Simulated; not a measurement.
C4H9Cl3OTi (Ti(OtBu)Cl3) (charge −1, doublet)

The calculation's input:

```
crystal:
  periodic: [false, false, false]
  atoms:
    - {symbol: Ti, position_ang: [1.378242, -0.191076, -2.112307]}
    - {symbol: O, position_ang: [0.991772, 0.259238, -0.378547]}
    - {symbol: C, position_ang: [-0.107425, 0.125649, 0.505615]}
    - {symbol: C, position_ang: [-0.990494, -1.074660, 0.109017]}
    - {symbol: C, position_ang: [0.471664, -0.082614, 1.916945]}
    - {symbol: C, position_ang: [-0.922057, 1.430328, 0.433311]}
    - {symbol: H, position_ang: [-1.818216, -1.224563, 0.835522]}
    - {symbol: H, position_ang: [-1.424540, -0.904278, -0.898059]}
    - {symbol: H, position_ang: [-0.377702, -1.997344, 0.057487]}
    - {symbol: H, position_ang: [1.073082, -1.013882, 1.941769]}
    - {symbol: H, position_ang: [-0.329072, -0.155337, 2.683399]}
    - {symbol: H, position_ang: [1.139773, 0.763268, 2.178499]}
    - {symbol: H, position_ang: [-1.252507, 1.588632, -0.612985]}
    - {symbol: H, position_ang: [-0.286949, 2.290641, 0.728569]}
    - {symbol: H, position_ang: [-1.811585, 1.398950, 1.098041]}
    - {symbol: Cl, position_ang: [3.251425, 0.762949, -3.048066]}
    - {symbol: Cl, position_ang: [-0.536318, 0.528997, -3.238280]}
    - {symbol: Cl, position_ang: [1.550889, -2.504928, -2.199909]}
basis:
  gaussian: {orbitals: def2-TZVP, initial_orbitals: start.molden}
total_charge: -1
magnetization: {spin_polarized: true, initial_magnetization: 1}
hamiltonian: {xc: pbe0, dispersion: d4}
scf: {omitted_lower_state_checks: [starts]}
output: {orbitals: {seedname: orbitals}}
```

Run with:

```sh
dft run in.yaml --threads 2 --pin off --events-out ev --progress --plain --max-ram 32768MiB --backend cuda --devices 0, --max-vram 18GiB
```

Geometry: PBE-D4/def2-SVP.

All numbers below come from an electronic-structure code, UKS PBE0-D4/def2-TZVP.

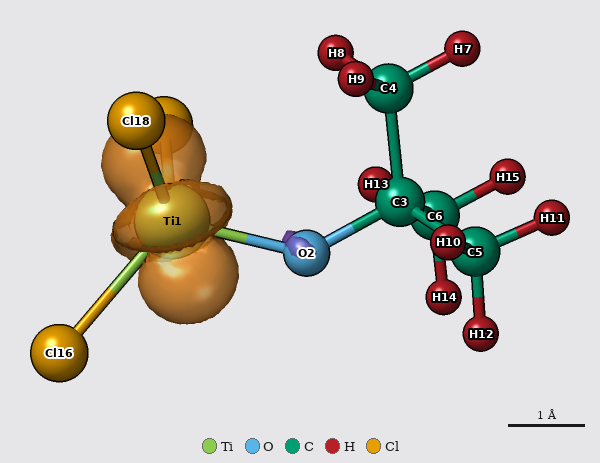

Figure 1. Isosurfaces of the spin density at +0.04 (orange) and −0.04 e/Å³ (purple), seen from one side.

**Describe the spin distribution.**

The unpaired spin (1 electron) lies mostly on Ti1 (about 0.9), in electrons by Hirshfeld's partition.

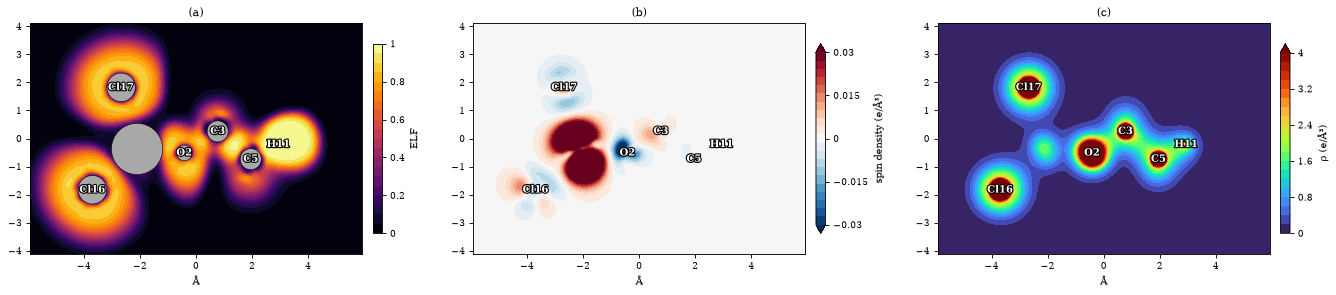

Figure 2. (a) ELF; (b) spin density (α minus β); (c) electron density on the plane of atoms O2, C3 and C5. Grey discs cover the atomic cores in the ELF map.

**Read the bonding off the picture.**

- The plane passes through O, C, H and Cl nuclei.
- C–O (1.42 Å): ρ at the midpoint is about 2 e/Å³, with its minimum of 1.8 e/Å³ about 0.5 Å from C; the ELF peaks at about 0.85 between the atoms; a polar covalent bond.
- C–C (1.54 Å): ρ is about 1.7 e/Å³ halfway; the ELF peaks at about 0.95 between the atoms; a covalent bond.
- C–H (1.11 Å): the density is about 1.9 e/Å³ at the midpoint; the ELF climbs to about 1 towards the hydrogen, as it does in any bond to H; an ordinary covalent bond to hydrogen.

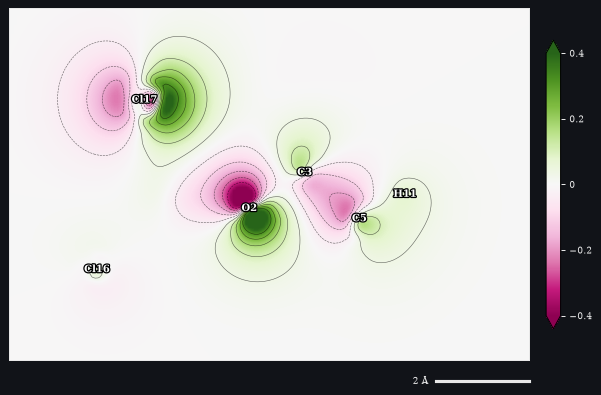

Figure 3. The HOMO (β) on the plane of atoms O2, C3 and C5 (values in Å⁻³ᐟ²; the overall sign is arbitrary).

**Where does this orbital lie, and at what energy?**

Its weight (Hirshfeld) is mainly on Cl17 (about 30 %), Cl18 (about 30 %) and O2 (about 25 %); largely a combination of lone pairs on Cl17, Cl18 and O2. Its energy is −4.05 eV.

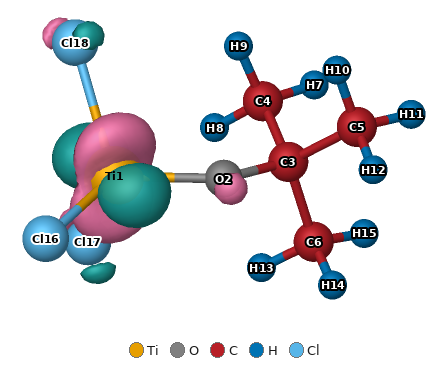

Figure 4. The HOMO (α) at ±0.2 Å⁻³ᐟ² (teal and pink are the two phases), seen at a tilt.

**Where does this orbital lie, and at what energy?**

It lies mainly on Ti1 (about 75 %), Cl17 (about 10 %) and Cl18 (about 10 %). Its energy is −1.34 eV.

Cost: the PBE0-D4/def2-TZVP single point behind this (18 atoms in its input) took 11 s on one NVIDIA H100 GPU, with 2 threads of AMD EPYC 7R13. The host and GPU were shared, and the program was a development build.
